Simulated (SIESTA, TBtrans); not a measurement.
# 1,4-benzenediamine between adatoms on two Au(111) faces, 3 x 3 cell: electron transport, part 3 of 3

Which level of theory is enough for the transmission of 1,4-benzenediamine between adatoms on two Au(111) faces, 3 x 3 cell? The current runs along the third cell vector; the first and last atoms are layers of the leads.

SIESTA 5.4.2 and TBtrans 5.4.2; PBE, numerical atomic orbitals (DZP), PseudoDojo norm-conserving files converted to PSML; other levels are named step by step (the session's first sound run).

So far, conductance (G₀): step 4 (T(E) at 0 V, case PBE, DZP) 0.0393. Also open channels of the lead: step 4 7.68.

### 5. The junction at zero bias, case basis SZP

This step: PBE, numerical atomic orbitals (SZP), PseudoDojo norm-conserving files converted to PSML; periodic run of the junction (SIESTA 5.4.2).

Changed here: basis SZP. A smaller basis is cheaper as a rule and a larger one more complete; the conductance shows what that is worth. The electrode was run again at this level first.

The input, DEV.fdf:

```
SystemLabel DEV
NumberOfAtoms 90
NumberOfSpecies 4
%block ChemicalSpeciesLabel
  1 79 Au
  2 1 H
  3 7 N
  4 6 C
%endblock ChemicalSpeciesLabel
LatticeConstant 1.0 Ang
%block LatticeVectors
  8.845906 0.000000 0.000000
  4.422953 7.660779 0.000000
  0.000000 0.000000 29.980745
%endblock LatticeVectors
AtomicCoordinatesFormat Ang
%block AtomicCoordinatesAndAtomicSpecies
  0.000000 0.000000 1.203775 1
  1.474318 2.553593 1.203775 1
  2.948635 5.107186 1.203775 1
  2.948635 0.000000 1.203775 1
  4.422953 2.553593 1.203775 1
  5.897271 5.107186 1.203775 1
  5.897271 0.000000 1.203775 1
  7.371588 2.553593 1.203775 1
  8.845906 5.107186 1.203775 1
  1.474318 0.851198 3.611326 1
  2.948635 3.404791 3.611326 1
  4.422953 5.958384 3.611326 1
  4.422953 0.851198 3.611326 1
  5.897271 3.404791 3.611326 1
  7.371588 5.958384 3.611326 1
  7.371588 0.851198 3.611326 1
  8.845906 3.404791 3.611326 1
  10.320223 5.958384 3.611326 1
  2.948635 1.702395 6.018877 1
  4.422953 4.255988 6.018877 1
  5.897271 6.809581 6.018877 1
  5.897271 1.702395 6.018877 1
  7.371588 4.255988 6.018877 1
  8.845906 6.809581 6.018877 1
  8.845906 1.702395 6.018877 1
  10.320223 4.255988 6.018877 1
  11.794541 6.809581 6.018877 1
  4.422953 2.553593 8.185672 1
  4.422742 0.867931 9.670022 2
  5.882901 1.710974 9.670022 2
  4.906609 1.715896 9.947603 3
  4.704423 2.066084 11.287119 4
  6.501573 3.250936 11.436275 2
  2.779758 1.102086 11.436277 2
  5.590570 2.928947 11.932631 4
  3.514095 1.730063 11.932632 4
  5.331808 3.377124 13.233012 4
  3.255334 2.178239 13.233013 4
  6.066143 4.005102 13.729366 2
  2.344331 1.856252 13.729368 2
  4.141481 3.041103 13.878525 4
  3.939296 3.391290 15.218042 3
  4.423162 4.239255 15.495622 2
  2.963004 3.396211 15.495622 2
  4.422953 2.553593 16.979972 1
  1.474318 0.851198 19.146768 1
  2.948635 3.404791 19.146768 1
  4.422953 5.958384 19.146768 1
  4.422953 0.851198 19.146768 1
  5.897271 3.404791 19.146768 1
  7.371588 5.958384 19.146768 1
  7.371588 0.851198 19.146768 1
  8.845906 3.404791 19.146768 1
  10.320223 5.958384 19.146768 1
  2.948635 1.702395 21.554318 1
  4.422953 4.255988 21.554318 1
  5.897271 6.809581 21.554318 1
  5.897271 1.702395 21.554318 1
  7.371588 4.255988 21.554318 1
  8.845906 6.809581 21.554318 1
  8.845906 1.702395 21.554318 1
  10.320223 4.255988 21.554318 1
  11.794541 6.809581 21.554318 1
  0.000000 0.000000 23.961869 1
  1.474318 2.553593 23.961869 1
  2.948635 5.107186 23.961869 1
  2.948635 0.000000 23.961869 1
  4.422953 2.553593 23.961869 1
  5.897271 5.107186 23.961869 1
  5.897271 0.000000 23.961869 1
  7.371588 2.553593 23.961869 1
  8.845906 5.107186 23.961869 1
  1.474318 0.851198 26.369419 1
  2.948635 3.404791 26.369419 1
  4.422953 5.958384 26.369419 1
  4.422953 0.851198 26.369419 1
  5.897271 3.404791 26.369419 1
  7.371588 5.958384 26.369419 1
  7.371588 0.851198 26.369419 1
  8.845906 3.404791 26.369419 1
  10.320223 5.958384 26.369419 1
  2.948635 1.702395 28.776970 1
  4.422953 4.255988 28.776970 1
  5.897271 6.809581 28.776970 1
  5.897271 1.702395 28.776970 1
  7.371588 4.255988 28.776970 1
  8.845906 6.809581 28.776970 1
  8.845906 1.702395 28.776970 1
  10.320223 4.255988 28.776970 1
  11.794541 6.809581 28.776970 1
%endblock AtomicCoordinatesAndAtomicSpecies
XC.Functional GGA
XC.Authors PBE
PAO.BasisSize SZP
PAO.EnergyShift 0.01 Ry
PAO.SplitNorm 0.15
Mesh.Cutoff 300 Ry
ElectronicTemperature 300 K
Spin non-polarized
MaxSCFIterations 200
SCF.MustConverge true
SCF.DM.Tolerance 0.0001
SCF.H.Tolerance 0.001 eV
SCF.Mixer.Method Pulay
SCF.Mixer.Weight 0.05
SCF.Mixer.History 10
WriteMullikenPop 1
%block kgrid.MonkhorstPack
  4 0 0 0.0
  0 4 0 0.0
  0 0 2 0.0
%endblock kgrid.MonkhorstPack
%block TS.Elecs
  Left
  Right
%endblock TS.Elecs
%block TS.Elec.Left
  HS ELEC.TSHS
  chemical-potential Left
  semi-inf-direction -A3
  electrode-position 1
  bulk false
  Eta 0.0001 eV
  Out-of-core true
  tbt.Out-of-core false
%endblock TS.Elec.Left
%block TS.Elec.Right
  HS ELEC.TSHS
  chemical-potential Right
  semi-inf-direction +A3
  electrode-position end -1
  bulk false
  Eta 0.0001 eV
  Out-of-core true
  tbt.Out-of-core false
%endblock TS.Elec.Right
%block TS.ChemPots
  Left
  Right
%endblock TS.ChemPots
%block TS.ChemPot.Left
  mu V/2
  contour.eq
    begin
      C-Left
      T-Left
    end
%endblock TS.ChemPot.Left
%block TS.Contour.C-Left
  part circle
  from -130.0 eV + V/2 to -10 kT + V/2
  points 40
  method g-legendre
%endblock TS.Contour.C-Left
%block TS.Contour.T-Left
  part tail
  from prev to inf
  points 10
  method g-fermi
%endblock TS.Contour.T-Left
%block TS.ChemPot.Right
  mu -V/2
  contour.eq
    begin
      C-Right
      T-Right
    end
%endblock TS.ChemPot.Right
%block TS.Contour.C-Right
  part circle
  from -130.0 eV - V/2 to -10 kT - V/2
  points 40
  method g-legendre
%endblock TS.Contour.C-Right
%block TS.Contour.T-Right
  part tail
  from prev to inf
  points 10
  method g-fermi
%endblock TS.Contour.T-Right
TS.Elecs.Neglect.Principal true
TS.Contours.Eq.Pole 2.5 eV
%block TS.Contours.nEq
  neq
%endblock TS.Contours.nEq
%block TS.Contour.nEq.neq
  part line
  from -|V|/2 - 5 kT to |V|/2 + 5 kT
  delta 0.02 eV
  method mid-rule
%endblock TS.Contour.nEq.neq
SaveElectrostaticPotential true
DM.UseSaveDM true
SolutionMethod diagon
TS.HS.Save true
```

Started as:

```console
$ OMP_NUM_THREADS=1 mpirun -n 4 siesta DEV.fdf > szp.scf0.out
```

The program printed:

```text
[...]
initatomlists: Number of atoms, orbitals, and projectors:     90  1066  1954
siesta: k-grid: Number of k-points = 23
Attempting to read DM from file... Failed...
InitMesh: MESH = 80 x 80 x 320 = 2048000
[...]
iscf     Eharris(eV)        E_KS(eV)     FreeEng(eV)     dDmax    Ef(eV) dHmax(eV)
[...]
scf:   20  -299941.833766  -299941.833761  -299941.885771  0.000039 -2.037491  0.002404
   scf:   21  -299941.833772  -299941.833767  -299941.885778  0.000059 -2.037714  0.001679
   scf:   22  -299941.833772  -299941.833770  -299941.885781  0.000062 -2.038007  0.001155
   scf:   23  -299941.833774  -299941.833772  -299941.885783  0.000039 -2.038116  0.000794
[...]
SCF Convergence by DM+H criterion
max |DM_out - DM_in|         :     0.0000387540
max |H_out - H_in|      (eV) :     0.0007938539
SCF cycle converged after 23 iterations
siesta:         Total = -299941.833772
siesta:         Fermi =      -2.038116
dhscf: Vacuum level (max, mean) =    1.408975    0.908838 eV
Job completed
```

It took 18 min on 4 MPI ranks of Arm Neoverse V1, shared host; peak memory 1.4 GiB.

Numbers from this step:

* free energy: -299941.8858 eV
* Fermi energy: -2.038 eV
* orbitals: 1066

The largest force on an atom between the electrode layers is 4.3 eV/Å, so this geometry lies far from its minimum at this level.

### 6. T(E) at 0 V, case basis SZP

This step: PBE, numerical atomic orbitals (SZP), PseudoDojo norm-conserving files converted to PSML; Hamiltonian of the periodic cell between leads' self-energies (TBtrans 5.4.2).

The input, TBT.fdf:

```
TS.Voltage 0 eV
TBT.HS DEV.TSHS
%block TBT.k
  4 0 0 0.0
  0 4 0 0.0
  0 0 1 0.0
%endblock TBT.k
%block TBT.Contour.line
  from -1.02 eV to 1.02 eV
  delta 0.04 eV
  method mid-rule
%endblock TBT.Contour.line
TBT.T.Bulk true
TBT.DOS.Gf true
TBT.T.Eig 3
TBT.Elecs.Eta 0.0001 eV
%include DEV.fdf
```

Started as:

```console
$ OMP_NUM_THREADS=1 mpirun -n 4 tbtrans TBT.fdf > szp.tbt0.out
```

The program printed:

```text
[set-up: chosen lines alone; mixer, timer, moment and ruler lines and repeats of a warning are left out throughout]
                           *  WELCOME TO TBtrans  *
reinit: Reading from file TBT.fdf
reinit: System Label: DEV
tbt: Number of transport k-points = 10
tbt: Electronic temperature (reference)             =  300.0000 K
tbt: No applied bias
tbt:           >> Electrodes <<
tbt: >> Left
tbt:   Chemical shift                               =    0.000000 eV
tbt:   Electronic temperature                       =  300.000000 K
[...]
tbt:   Electronic temperature                       =  300.000000 K
tbt:   Electrode self-energy imaginary Eta          =  0.1000E-03 eV
ts:              >> TBtrans contour <<
 Left principal cell is perfect!
 Right principal cell is perfect!
Region (36): [A]-device
  [ 28 -- 63 ]
  [ 1 -- 27 ]
  [ 28 -- 36 ]
  [ 64 -- 90 ]
  [ 46 -- 63 ]
Region (3): [TRI] device region
tbt: [memory] sum of electrode and sparse: 28.404 MB
tbt: Estimated file size of DEV.TBT.nc: 2.097 MB
[...]
Currents (ensure entire Fermi function window):
Left -> Right, V [V] / I [A]:  0.00000     V /  0.00000     A
Left -> Right, V [V] / P [W]:  0.00000     V /  0.00000     W
```

Elapsed: 11 min, on 4 MPI ranks; peak memory 0.4 GiB.

This step gave:

```
transmission at the Fermi level : 0.05388
conductance                     : 0.05516 G₀
thermopower                     : -21.10 μV/K
```

One spin. The transmission by energy, zero at the Fermi level:

```
energy (eV)  transmission
     -1.000        0.0245
     -0.800        0.0252
     -0.600        0.0322
     -0.400        0.0465
     -0.200        0.0383
      0.000        0.0539
      0.200         0.153
      0.400        0.0618
      0.600         0.115
      0.800         0.323
      0.960         0.908
      1.000         0.718
```

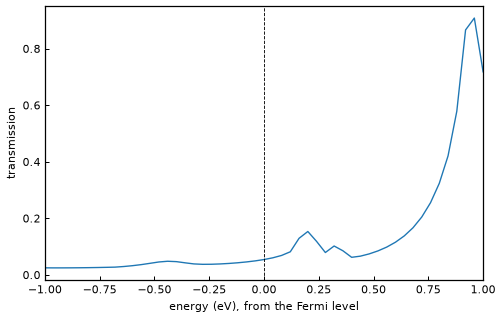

Transmission, plotted against energy.

The conductance is 0.0552 G0, 40 % over that of the case PBE, DZP. At the Fermi level one eigenchannel carries it, with T = 0.054 (means over the transverse mesh). The thermopower is negative, since T(E) rises through the Fermi level. By hand: Mott's formula S = −(π²k²T/3e) d ln T/dE has the factor 7.33 µV/K × eV at 300 K; T(−0.05 eV) = 0.04823 and T(+0.05 eV) = 0.06206 give a slope of 2.52 per eV and S ≈ -18.5 µV/K, against -21.1 from the full integral.

### 7. Levels compared

This step: transmission of one junction over levels of basis, functional and code, with cost (SIESTA post-processed).

The levels are set side by side. They share one geometry, unless a row names other leads, so they differ by the settings that each row names.

Times from shared hosts. Ladder, by row:

```
    level  program  T at E_F, sum over listed spins  conductance (G0)  r.m.s. of T(E) from the first row  core-minutes, all zero-bias steps
 PBE, DZP  TBtrans                          0.03896           0.03933                                  0                              329.6
basis SZP  TBtrans                          0.05388           0.05516                             0.2235                              119.2
```

1e-10 stands for smaller values and for energies where a level's lead has no channel. Table of transmission by energy, zero at the Fermi level:

```
energy (eV)  PBE, DZP  basis SZP
     -1.000    0.0456     0.0245
     -0.800    0.0390     0.0252
     -0.600    0.0396     0.0322
     -0.400    0.0636     0.0465
     -0.200    0.0361     0.0383
      0.000    0.0390     0.0539
      0.200    0.0601      0.153
      0.240     0.114      0.118
      0.400    0.0230     0.0618
      0.600    0.0264      0.115
      0.800    0.0347      0.323
      0.960    0.0462      0.908
      1.000    0.0503      0.718
```

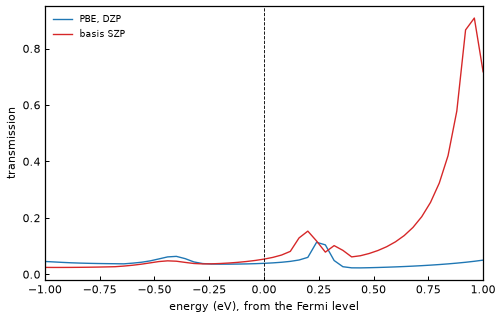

Transmission against energy.

### 8. Summary of results

```yaml
conductance_pbe_dzp: 0.0393 G₀
conductance_basis_szp: 0.0552 G₀
```

**Reading.** The conductance is 0.0393 G0 by PBE, DZP and spans 0.0393 (PBE, DZP) to 0.0552 G0 (basis SZP) over the 2 levels of the ladder counted here; side tests aren't counted. So the choice matters moderately. Among rungs that give a conductance the cost spans 119 to 330 core-minutes on shared hosts, where costs within about 30 % count as alike and the number of cycles enters too; no other level comes within 10 % of the conductance by PBE, DZP. The geometry stands as built, unrelaxed; at zero bias the first case bears forces up to 3.6 eV/Å on atoms away from the electrode layers. Semilocal functionals misplace molecular levels, as a rule towards the Fermi level. The lower face lies in the electrode layer itself, so the junction's own Hamiltonian is kept there and the leads enter by their self-energies alone. The transverse mesh and the energy step were not refined, so the conductance is not shown to be converged. Spin-orbit coupling is left out. Of the session's 7 records, 1 is not shown: repeated electrode runs and relaxations, cycles of the same form as earlier ones, some side tests of settings, or summaries that rest on unsound runs.

[Logs are printed without paths, hosts, clocks, repeated set-up lines and the standing remarks that a program may print on its own settings, such as how far it seeks lower states.]

[Hosts, paths, dates, database ids (printed as entryN), source tags and the programs' standing remarks are cut or masked in the printed files.]

[The hand estimate by Mott's formula is printed only where it lies within 25 % of the full integral.]
